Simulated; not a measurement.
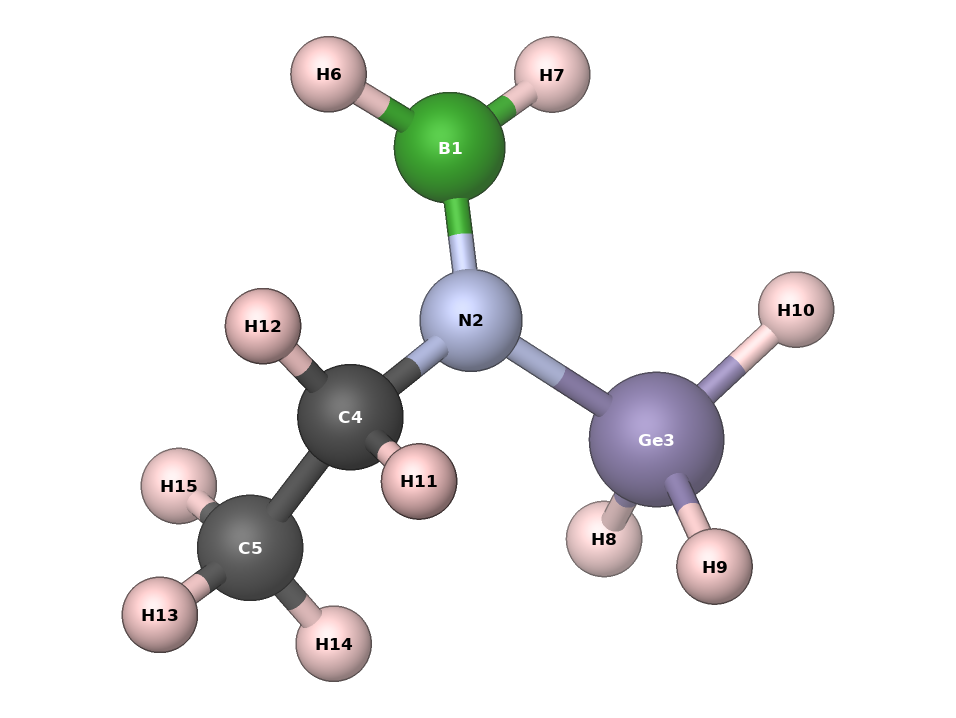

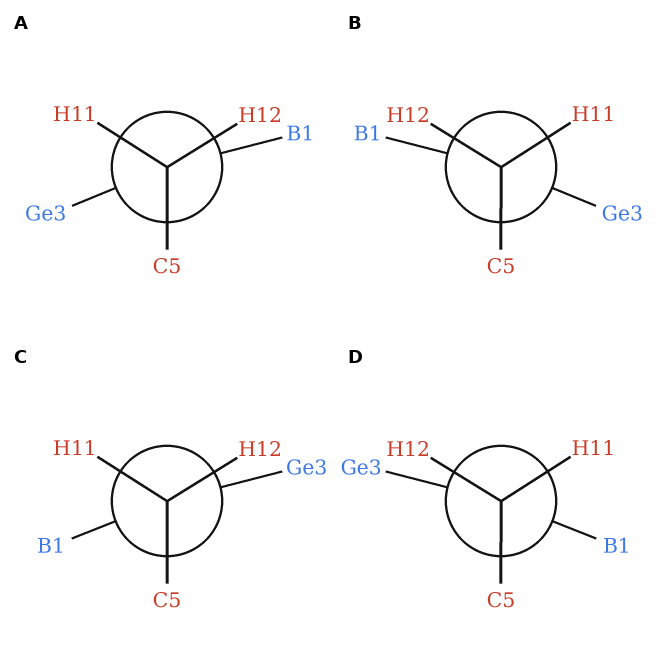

Distant atoms are faded towards the background colour. Bonds that would overlap in a projection are set slightly apart. The computed structure is the end point of a PBE0-D4/def2-TZVP optimisation.

Question: Which Newman projection shows the view along C4–N2, with C4 in front?

Answer: B. The torsion angle C5–C4–N2–Ge3 is −68°, synclinal (gauche).

Run time: the run behind this (15 atoms in its input) took 7.5 s (wall time) on one NVIDIA H100 GPU, with 2 threads of AMD EPYC 7R13. The host and GPU were shared, so the time is rough. The program was a development build.
